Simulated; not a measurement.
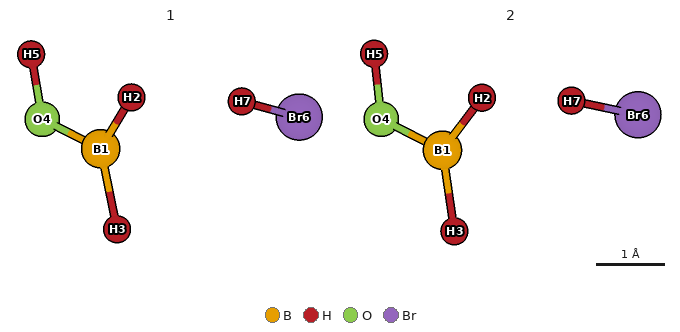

Two geometries of BH₄OBr, drawn at one scale. One is the start of a relaxation, the other its converged end. A ball-and-stick model, seen at a tilt.

Computed with RKS LDA/def2-SVP. Set-up: no spin polarisation; force threshold 0.03 eV/Å; at most 50 steps.

Question: Which geometry has the lower energy?

Answer: Structure 2 is the relaxed one. The run was meant to prepare an end point of a later path (reaction) calculation, from a guessed geometry; whether the relaxed structure still is that end point isn't judged here. H2 moves most after the best rigid fit: 0.18 Å. By element the largest moves are H 0.18 Å, Br 0.11 Å, B 0.04 Å, O 0.03 Å. Near-neighbour distances that change, for instance: B1–Br6 3.239 → 3.157 Å, Br6–H7 1.510 → 1.465 Å, B1–H2 1.211 → 1.241 Å. Over 8 geometry steps the energy falls by 6.82 kJ/mol. Largest force component: 1.2 eV/Å at the start, 0.015 eV/Å at the end.

The LDA/def2-SVP relaxation behind this (7 atoms in its input) took 10 s of wall time on one thread of Arm Neoverse V2, with a peak memory of 0.14 GiB. The host was shared, and the program was a development build.
